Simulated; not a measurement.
**Run report: InGaP2, single-point calculation**

- system: InGaP2 (R3m, 4 atoms in the cell)
- method: DFT, LDA, plane waves, PAW

The structure was built on a prototype by a generator; it need not be a known phase. The geometry comes from this level: r2SCAN.

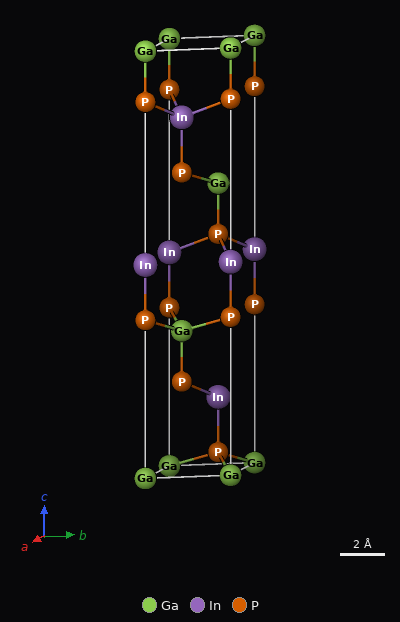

Fig. 1: The structure as given in the input (ball-and-stick view of the cell 3 times as large as that of the calculation, set on its symmetry axes, seen slightly off an axis). An atom can appear more than once, as a periodic image. Near neighbours in the periodic cell (some may lie outside the picture): Ga has 4 P at 2.35 to 2.43 Å; In has 4 P at 2.50 to 2.55 Å; P has 3 Ga at 2.43 Å and 1 In at 2.55 Å; P has 1 Ga at 2.35 Å and 3 In at 2.50 Å.

Input:
```yaml
crystal:
  lattice:
    - [2.0074136449, 1.1589808082, 6.5849268832]
    - [-2.0074136449, 1.1589808082, 6.5849268832]
    - [0.0, -2.3179616165, 6.5849268832]
  atoms:
    - { symbol: Ga, position: [0.9997784767, -0.0002215233, -0.0002215233] }
    - { symbol: In, position: [0.4994194886, 0.4994194886, 0.4994194886] }
    - { symbol: P, position: [0.3701244852, 0.3701244852, 0.3701244852] }
    - { symbol: P, position: [0.8806775496, 0.8806775496, 0.8806775496] }
kpoints:
  mp_grid: { grid: [6, 6, 6] }
hamiltonian:
  xc: lda
scf:
  occupations: { method: fixed }
output:
  optics:
    e_range: [0, 20]
    de: 0.1
    sigma: 0.15
    scissors: 0.3
    scheme: fermi_dirac
    bands: { spectra_wanted_up_to: 20 }
    eta: 0.1
```

Machine: 4 threads of Intel Xeon (Granite Rapids), 64 GiB of memory available, shared host.

Launched with:
```bash
dft run input.yaml --threads 4 --pin off --max-ram 3686MiB --backend cpu --events-out ev --progress --plain --runs-dir out
```

The program's output:
```
Error: YAML parse error: error: line 25 column 5: unknown field `eta`, expected one of e_range, de, sigma, scheme, scissors, drude_damping, nscf_kmesh, kdotp_interpolation, bands, direct_gap_floor, off_mesh_gap_check, smearing_carriers
  --> <input>:25:5
   |
23 |     scheme: fermi_dirac
24 |     bands: { spectra_wanted_up_to: 20 }
25 |     eta: 0.1
   |     ^ unknown field `eta`, expected one of e_range, de, sigma, scheme, scissors, drude_damping, nscf_kmesh, kdotp_interpolation, bands, direct_gap_floor, off_mesh_gap_check, smearing_carriers
26 | checkpoint: { write: ck, compress: false, write_wavefunctions: false,…
   |
```

What the run reported:

```tsv
quantity	value
outcome	refused by the program
space group (tolerance 0.01 Å)	R3m (160)
```

Some settings of this run were drawn to be unusual or wrong. The program refused the input: “YAML parse error: error: line 25 column 5: unknown field `eta`, expected one of e_range, de, sigma, scheme, scissors, drude_damping, nscf_kmesh, kdotp_interpolation, bands, direct_gap_floor, off_mesh_gap_check, smearing_carriers --> <input>:25:5 | 23 | scheme: fermi_dirac 24 | bands: { spectra_wanted_up_to: 20 } 25 | …”

Timing: the run behind this (4 atoms in its input) lasted 0.01 s of wall time on 4 threads of Intel Xeon 6975P-C (Granite Rapids). The machine was shared, and the program was a development build.
